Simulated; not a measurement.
Geometry relaxation of La2Hg2S (part 1 of 3)

The run: geometry relaxation of La2Hg2S (slab, 5 atoms in the cell). Method and program: DFT PBEsol, scalar-relativistic, plane waves, PAW, no spin polarisation.

The input holds or restrains some coordinates. Forces given for the steps count only the free coordinates. It belongs to a series of runs on one base structure; here: S over the place (0/4, 2/4) of the surface cell, its height relaxed. Figures and captions count atoms from 1; the log counts them from 0 in places.

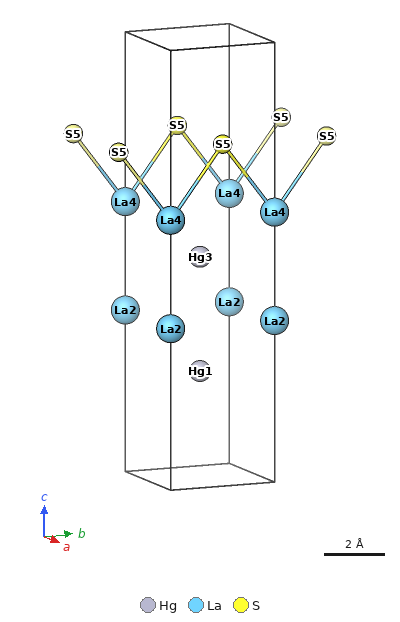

**Figure 1.** The starting structure (ball-and-stick view of the cell of the calculation, with the vacuum cut short, seen slightly off an axis; neighbours outside the cell are drawn fainter; atoms are numbered from 1 in the order of the input). An atom can appear more than once, as a periodic image.

**The input**
```yaml
crystal:
  lattice:
    - [3.8369977981, 0.0, 0.0]
    - [0.0, 3.8369977981, 0.0]
    - [0.0, 0.0, 24.7554966972]
  atoms:
    - { symbol: Hg, position: [0.5, 0.5, 0.3433580874] }
    - { symbol: La, position: [0.0, 0.0, 0.420855983] }
    - { symbol: Hg, position: [0.5, 0.5, 0.5021717153] }
    - { symbol: La, position: [0.0, 0.0, 0.5715121025] }
    - { symbol: S, position: [0.0, 0.5, 0.6716918739] }
basis:
  ecutwfc: 420
kpoints:
  mp_grid: { grid: [8, 8, 1] }
hamiltonian:
  xc: pbesol
scf:
  occupations: { method: gaussian, width: 0.1 }
output:
  forces: true
  eigenvalues: true
  write_density: true
  write_potential: true
  elf: true
  volumetric_format: npy
relax:
  adjacent_minimum: "off"
  f_tol: 0.02
  max_steps: 25
  constraints: [{ sites: [0, 1, 2, 3] }, { site: 4, fix: xy }]
efield:
  axis: 3
  dipole_correction: true
  ramp_width: 0.04
```

Launched with:
```bash
dft run input.yaml --threads 2 --pin off --max-ram 5632MiB --backend cpu --events-out ev --progress --plain --runs-dir out
```

**Log**
```
Engine: dft, aarch64-unknown-linux-gnu
Pseudopotentials: kind: paw
Pseudopotential: Hg, paw, valence charge 20, recommended cutoff 420 eV (normal), Hg.paw
Pseudopotential: La, paw, valence charge 11, recommended cutoff 420 eV (normal), La.paw
Pseudopotential: S, paw, valence charge 6, recommended cutoff 420 eV (normal), S.paw
Functional definition: PBEsol
  exchange = pbesol_x
  correlation = pbesol_c
Crystal: 5 atoms, lattice volume = 364.464 Å³
Basis set: ecut = 420 eV, 7155 PW (Γ), exchange–correlation on 54×54×360 points (8 copies of the dense FFT grid, shifted against one another)
Bands: 41, of which v1, the nominal top of the filled ones, is band 34 counted from 1 (33 counted from 0)
Symmetry: 4 space group operations
Space group: Pmm2 (ITA 25), of the structure as read, at distance tolerance 7.1e-5 Å
k-points: 25 of 64
Non-local potential: Hg, projectors of the file, l = 0: 3, l = 1: 2, l = 2: 2, l = 3: 1
Non-local potential: La, projectors of the file, l = 0: 3, l = 1: 2, l = 2: 2, l = 3: 3
Non-local potential: S, projectors of the file, l = 0: 2, l = 1: 2, l = 2: 2
PAW form: soft (Blöchl's): semilocal exchange-correlation on the pseudo side does not see the compensation charge
PAW frozen core: Hg, regenerated for the run's functional, and the local potential with it (the file was generated under x = pbe(κ = 0.804, μ = 0.2195149727645171), c = pbe(β = 0.06672455060314922))
PAW frozen core: La, regenerated for the run's functional, and the local potential with it (the file was generated under x = pbe(κ = 0.804, μ = 0.2195149727645171), c = pbe(β = 0.06672455060314922))
PAW frozen core: S, regenerated for the run's functional, and the local potential with it (the file was generated under x = pbe(κ = 0.804, μ = 0.2195149727645171), c = pbe(β = 0.06672455060314922))
PAW one-centre angular grid: Hg, 590 points (default); XC on 64 Gauss nodes
PAW one-centre angular grid: La, 590 points (default); XC on 64 Gauss nodes
PAW one-centre angular grid: S, 110 points (default); XC on 64 Gauss nodes
Initial density: superposition of atomic densities (neutral atoms: chi_scale 0, normalization atom), corrected by the library's trained network
Initial wavefunctions: pseudopotential atomic-orbital guess
Functional: x = pbesol(κ = 0.804, μ = 0.12345679012345678), c = pbesol(β = 0.046)
SCF iter   1: F=—  HF=-40544.381293 eV  |F-HF|=—  |Δ(HF+E_count)|=         —  Δρ=8.35e-3  dr2=6.92e0  ethr=1.77e-3  p=-0.257 e·Å  D=-1.28e-1 V/Å  ΔV_dip=3.16 eV  dr2_dipole=3.52e0  V_vac-E_F(+/−)=6.91/3.74 eV  ⟨swp⟩=11.1  Hψ=5229  notcnv=0
efield: sawtooth ramp at fractional position 0.9875 (placed from the atoms, in the widest stretch of the axis that holds none; the zero of the levels goes with the place), width 0.0400; the density the first Hamiltonian is built on has a dipole p = -0.257 e·Å; the dipole correction subtracts the counter field D = -1.28e-1 V/Å, which shifts the + side's vacuum level by +3.16 eV against the − side's; the planar-averaged density in the ramp window peaks in size at 1.2e-5 e/Å³
preconditioner: auto → LDOS  [metal: Δε(μ)=0.006 eV  Ē_g=9.162 eV  σ=0.100 eV  W_gap=0.04  n_scr=52 (ndim 8)  ℏωp=13.5 eV  f_vac=0.548  D(μ)=7.76/eV (n_scr^D=50)  β→1.0]
SCF iter   2: F=—  HF=-40544.254424 eV  |F-HF|=—  |Δ(HF+E_count)|=   1.27e-1  Δρ=4.03e-3  dr2=1.78e-1  ethr=1.77e-3  p=-0.244 e·Å  D=-1.21e-1 V/Å  ΔV_dip=3.00 eV  dr2_dipole=5.97e-3  V_vac-E_F(+/−)=6.94/3.94 eV  ⟨swp⟩=3.7  Hψ=1483  notcnv=0  defer=30
SCF iter   3: F=—  HF=-40544.246878 eV  |F-HF|=—  |Δ(HF+E_count)|=   7.55e-3  Δρ=2.78e-3  dr2=2.67e-2  ethr=2.62e-4  p=-0.238 e·Å  D=-1.18e-1 V/Å  ΔV_dip=2.92 eV  dr2_dipole=2.88e-3  V_vac-E_F(+/−)=6.95/4.03 eV  ⟨swp⟩=2.7  Hψ=1618  notcnv=0  defer=30
SCF iter   4: F=—  HF=-40544.242754 eV  |F-HF|=—  |Δ(HF+E_count)|=   4.12e-3  Δρ=7.23e-4  dr2=5.29e-3  ethr=3.93e-5  p=-0.237 e·Å  D=-1.17e-1 V/Å  ΔV_dip=2.91 eV  dr2_dipole=5.97e-4  V_vac-E_F(+/−)=6.96/4.05 eV  ⟨swp⟩=2.0  Hψ=1502  notcnv=0  defer=30
SCF iter   5: F=—  HF=-40544.241944 eV  |F-HF|=—  |Δ(HF+E_count)|=   8.10e-4  Δρ=2.42e-4  dr2=5.32e-4  ethr=7.78e-6  p=-0.235 e·Å  D=-1.17e-1 V/Å  ΔV_dip=2.88 eV  dr2_dipole=1.47e-4  V_vac-E_F(+/−)=6.96/4.07 eV  ⟨swp⟩=2.2  Hψ=1574  notcnv=0  defer=30
SCF iter   6: F=—  HF=-40544.241916 eV  |F-HF|=—  |Δ(HF+E_count)|=   2.76e-5  Δρ=1.44e-4  dr2=1.20e-4  ethr=7.83e-7  p=-0.234 e·Å  D=-1.16e-1 V/Å  ΔV_dip=2.88 eV  dr2_dipole=5.85e-6  V_vac-E_F(+/−)=6.96/4.08 eV  ⟨swp⟩=2.8  Hψ=2081  notcnv=0  defer=27
SCF iter   7: F=—  HF=-40544.241896 eV  |F-HF|=—  |Δ(HF+E_count)|=   2.02e-5  Δρ=3.32e-5  dr2=1.44e-5  ethr=1.76e-7  p=-0.234 e·Å  D=-1.16e-1 V/Å  ΔV_dip=2.87 eV  dr2_dipole=1.78e-6  V_vac-E_F(+/−)=6.96/4.09 eV  ⟨swp⟩=2.1  Hψ=1488  notcnv=0  defer=27
iter 8 did not close the SCF: its close was put off until two iterations running show no level that it waits for move by more than its bar (scf_convergence_deferred on its scf_iter line)
SCF iter   8: F=-40544.241897 eV  HF=-40544.241898 eV  |F-HF|=1.09e-6  |Δ(HF+E_count)|=   1.52e-6  Δρ=1.31e-5  dr2=1.34e-6  ethr=1.47e-8  p=-0.234 e·Å  D=-1.16e-1 V/Å  ΔV_dip=2.87 eV  dr2_dipole=2.57e-7  V_vac-E_F(+/−)=6.96/4.09 eV  ⟨swp⟩=28.3  Hψ=12954  notcnv=0
iter 9 did not close the SCF: its close was put off until two iterations running show no level that it waits for move by more than its bar (scf_convergence_deferred on its scf_iter line)
SCF iter   9: F=-40544.241898 eV  HF=-40544.241898 eV  |F-HF|=2.99e-8  |Δ(HF+E_count)|=   4.59e-8  Δρ=4.53e-6  dr2=1.16e-7  ethr=1.98e-9  p=-0.234 e·Å  D=-1.16e-1 V/Å  ΔV_dip=2.87 eV  dr2_dipole=8.55e-10  V_vac-E_F(+/−)=6.96/4.09 eV  ⟨swp⟩=11.6  Hψ=9061  notcnv=0
SCF iter  10: F=-40544.241898 eV  HF=-40544.241898 eV  |F-HF|=1.56e-8  |Δ(HF+E_count)|=   6.52e-8  Δρ=1.94e-6  dr2=2.11e-8  ethr=1.71e-10  p=-0.234 e·Å  D=-1.16e-1 V/Å  ΔV_dip=2.87 eV  dr2_dipole=1.15e-10  V_vac-E_F(+/−)=6.96/4.09 eV  ⟨swp⟩=9.6  Hψ=8027  notcnv=0
SCF 1 converged in 10 iterations: F = -40544.241898 eV  dr2 = 2.11e-8
  greatest PAW one-centre occupation: 1.000 electrons in one spin orbital (limit 2), on the Hg atom at site 2 (counted from 0), in its partial waves of l = 0
relax step   1: F+E_penalty+E_count = -40544.24189766 eV  Δ(F+E_penalty+E_count) = +0.000e0 eV  max|allowed force component| = 2.536e0 eV/Å  Δτ_max = 0.0000 Å  (10 SCF iters, dr2 threshold 1.00e-5 eV, accepted)
Initial density: handed on by an earlier stage of this run
Initial wavefunctions: those handed on with the density
iter 1 solved again at ethr=1.20e-3 eV; its pass at ethr=3.10e-3 eV (dr2=8.17e-1 eV) is discarded
SCF iter   1: F=—  HF=-40544.782483 eV  |F-HF|=—  |Δ(HF+E_count)|=         —  Δρ=3.98e-3  dr2=8.31e-1  ethr=1.20e-3  p=-0.234 e·Å  D=-1.16e-1 V/Å  ΔV_dip=2.87 eV  dr2_dipole=2.70e-1  V_vac-E_F(+/−)=7.01/4.14 eV  ⟨swp⟩=1.0  Hψ=2926  notcnv=0  defer=19
efield: sawtooth ramp at fractional position 0.9875 (handed on by an earlier solve), width 0.0400; the density the first Hamiltonian is built on has a dipole p = -0.234 e·Å; the dipole correction subtracts the counter field D = -1.16e-1 V/Å, which shifts the + side's vacuum level by +2.87 eV against the − side's; the planar-averaged density in the ramp window peaks in size at 5.6e-6 e/Å³
preconditioner: auto → LDOS  [metal: Δε(μ)=0.008 eV  Ē_g=9.202 eV  σ=0.100 eV  W_gap=0.05  n_scr=52 (ndim 8)  ℏωp=13.5 eV  f_vac=0.556  D(μ)=5.56/eV (n_scr^D=24)  β→1.0]
SCF iter   2: F=—  HF=-40544.747267 eV  |F-HF|=—  |Δ(HF+E_count)|=   3.52e-2  Δρ=1.89e-3  dr2=3.27e-2  ethr=1.20e-3  p=-0.225 e·Å  D=-1.12e-1 V/Å  ΔV_dip=2.76 eV  dr2_dipole=1.16e-4  V_vac-E_F(+/−)=6.84/4.08 eV  ⟨swp⟩=3.4  Hψ=1344  notcnv=0  defer=19
SCF iter   3: F=—  HF=-40544.745317 eV  |F-HF|=—  |Δ(HF+E_count)|=   1.95e-3  Δρ=1.02e-3  dr2=1.16e-2  ethr=4.81e-5  p=-0.233 e·Å  D=-1.16e-1 V/Å  ΔV_dip=2.86 eV  dr2_dipole=6.55e-5  V_vac-E_F(+/−)=6.95/4.09 eV  ⟨swp⟩=3.0  Hψ=1891  notcnv=0  defer=25
SCF iter   4: F=—  HF=-40544.743000 eV  |F-HF|=—  |Δ(HF+E_count)|=   2.32e-3  Δρ=2.48e-4  dr2=7.51e-4  ethr=1.71e-5  p=-0.230 e·Å  D=-1.14e-1 V/Å  ΔV_dip=2.83 eV  dr2_dipole=1.85e-5  V_vac-E_F(+/−)=6.92/4.09 eV  ⟨swp⟩=2.0  Hψ=1538  notcnv=0  defer=25
SCF iter   5: F=—  HF=-40544.742873 eV  |F-HF|=—  |Δ(HF+E_count)|=   1.27e-4  Δρ=9.21e-5  dr2=7.32e-5  ethr=1.10e-6  p=-0.230 e·Å  D=-1.14e-1 V/Å  ΔV_dip=2.82 eV  dr2_dipole=8.25e-7  V_vac-E_F(+/−)=6.91/4.09 eV  ⟨swp⟩=2.0  Hψ=1578  notcnv=0  defer=25
SCF iter   6: F=-40544.742856 eV  HF=-40544.742859 eV  |F-HF|=3.24e-6  |Δ(HF+E_count)|=   1.39e-5  Δρ=2.48e-5  dr2=4.84e-6  ethr=1.08e-7  p=-0.229 e·Å  D=-1.14e-1 V/Å  ΔV_dip=2.82 eV  dr2_dipole=1.24e-7  V_vac-E_F(+/−)=6.91/4.09 eV  ⟨swp⟩=27.9  Hψ=13305  notcnv=0
SCF 2 converged in 6 iterations: F = -40544.742856 eV  dr2 = 4.84e-6
relax step   2: F+E_penalty+E_count = -40544.74285551 eV  Δ(F+E_penalty+E_count) = -5.010e-1 eV  max|allowed force component| = 2.525e0 eV/Å  Δτ_max = 0.1950 Å  (6 SCF iters, dr2 threshold 1.00e-4 eV, accepted)
iter 1 solved again at ethr=1.27e-3 eV; its pass at ethr=3.10e-3 eV (dr2=8.65e-1 eV) is discarded
SCF iter   1: F=—  HF=-40545.233496 eV  |F-HF|=—  |Δ(HF+E_count)|=         —  Δρ=4.31e-3  dr2=8.78e-1  ethr=1.27e-3  p=-0.229 e·Å  D=-1.14e-1 V/Å  ΔV_dip=2.82 eV  dr2_dipole=2.65e-1  V_vac-E_F(+/−)=6.97/4.15 eV  ⟨swp⟩=1.0  Hψ=2974  notcnv=0  defer=22
efield: sawtooth ramp at fractional position 0.9875 (handed on by an earlier solve), width 0.0400; the density the first Hamiltonian is built on has a dipole p = -0.229 e·Å; the dipole correction subtracts the counter field D = -1.14e-1 V/Å, which shifts the + side's vacuum level by +2.82 eV against the − side's; the planar-averaged density in the ramp window peaks in size at 5.6e-6 e/Å³
preconditioner: auto → LDOS  [metal: Δε(μ)=0.001 eV  Ē_g=9.225 eV  σ=0.100 eV  W_gap=0.01  n_scr=52 (ndim 8)  ℏωp=13.5 eV  f_vac=0.563  D(μ)=5.44/eV (n_scr^D=16)  β→1.0]
SCF iter   2: F=—  HF=-40545.199892 eV  |F-HF|=—  |Δ(HF+E_count)|=   3.36e-2  Δρ=2.18e-3  dr2=5.18e-2  ethr=1.27e-3  p=-0.214 e·Å  D=-1.06e-1 V/Å  ΔV_dip=2.63 eV  dr2_dipole=1.91e-4  V_vac-E_F(+/−)=6.72/4.08 eV  ⟨swp⟩=3.0  Hψ=1352  notcnv=0  defer=22
SCF iter   3: F=—  HF=-40545.194601 eV  |F-HF|=—  |Δ(HF+E_count)|=   5.29e-3  Δρ=1.04e-3  dr2=9.89e-3  ethr=7.62e-5  p=-0.226 e·Å  D=-1.12e-1 V/Å  ΔV_dip=2.78 eV  dr2_dipole=4.23e-5  V_vac-E_F(+/−)=6.87/4.09 eV  ⟨swp⟩=2.9  Hψ=1814  notcnv=0  defer=23
SCF iter   4: F=—  HF=-40545.192429 eV  |F-HF|=—  |Δ(HF+E_count)|=   2.17e-3  Δρ=1.86e-4  dr2=2.95e-4  ethr=1.46e-5  p=-0.223 e·Å  D=-1.11e-1 V/Å  ΔV_dip=2.74 eV  dr2_dipole=6.04e-8  V_vac-E_F(+/−)=6.83/4.09 eV  ⟨swp⟩=2.3  Hψ=1545  notcnv=0  defer=23
SCF iter   5: F=-40545.192371 eV  HF=-40545.192412 eV  |F-HF|=4.10e-5  |Δ(HF+E_count)|=   1.76e-5  Δρ=7.85e-5  dr2=5.20e-5  ethr=1.47e-7  p=-0.223 e·Å  D=-1.11e-1 V/Å  ΔV_dip=2.74 eV  dr2_dipole=2.87e-7  V_vac-E_F(+/−)=6.83/4.09 eV  ⟨swp⟩=25.7  Hψ=13311  notcnv=0
SCF 3 converged in 5 iterations: F = -40545.192371 eV  dr2 = 5.20e-5
  Residual-converged pass: ⟨swp⟩=1.0  Hψ=1126  notcnv=0  max |occ|·‖R‖ = 7.0e-9 eV (tolerance 1.0e-8 eV)  dr2=5.20e-5  dr2_onsite=1.14e-6  max |Δocc| = 3.1e-10
relax step   3: F+E_penalty+E_count = -40545.19237080 eV  Δ(F+E_penalty+E_count) = -4.495e-1 eV  max|allowed force component| = 2.047e0 eV/Å  Δτ_max = 0.1950 Å  (5 SCF iters, dr2 threshold 1.00e-4 eV, accepted)
iter 1 solved again at ethr=7.83e-4 eV; its pass at ethr=3.10e-3 eV (dr2=5.33e-1 eV) is discarded
```

The PBEsol relaxation behind this (5 atoms in its input) took 5 min (wall time) on 2 threads of Arm Neoverse N1, with a peak memory of 0.73 GiB. The host was shared with other jobs. The program was a development build.
